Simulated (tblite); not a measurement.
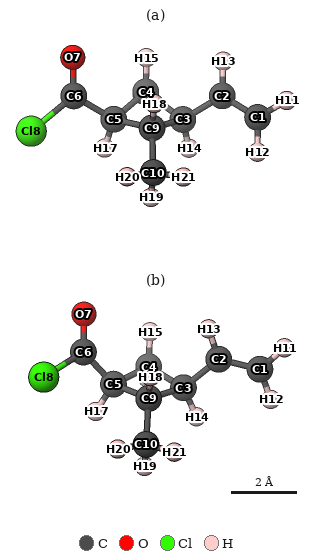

The structure of C₈H₁₁ClO before (top) and after (bottom) a relaxation, at one scale.

The picture is a ball-and-stick view, seen at a tilt.

Computed with tblite, GFN2-xTB geometry optimisation, gas phase. 

> Summarise the run.

The Cl atom moves most after the best rigid fit: 1.05 Å. Largest moves by element: Cl 1.05 Å, H 0.96 Å, O 0.62 Å, C 0.45 Å. Near-neighbour distances that change, for instance: C–C 1.557 → 1.481 Å, C–O 1.235 → 1.184 Å, C–Cl 1.733 → 1.782 Å, C–C 1.355 → 1.320 Å. Among the angles between lasting bonds that change: C–C–H 120.6° → 115.1°, C–C–H 109.4° → 114.7°, O–C–Cl 124.7° → 119.5°. Groups turn about C–C by about 40°, C–C by about 25°. The energy falls by 0.464 eV in 87 geometry steps. The run took 0.66 s on 1 thread of Arm Neoverse V2, with other jobs on the host.
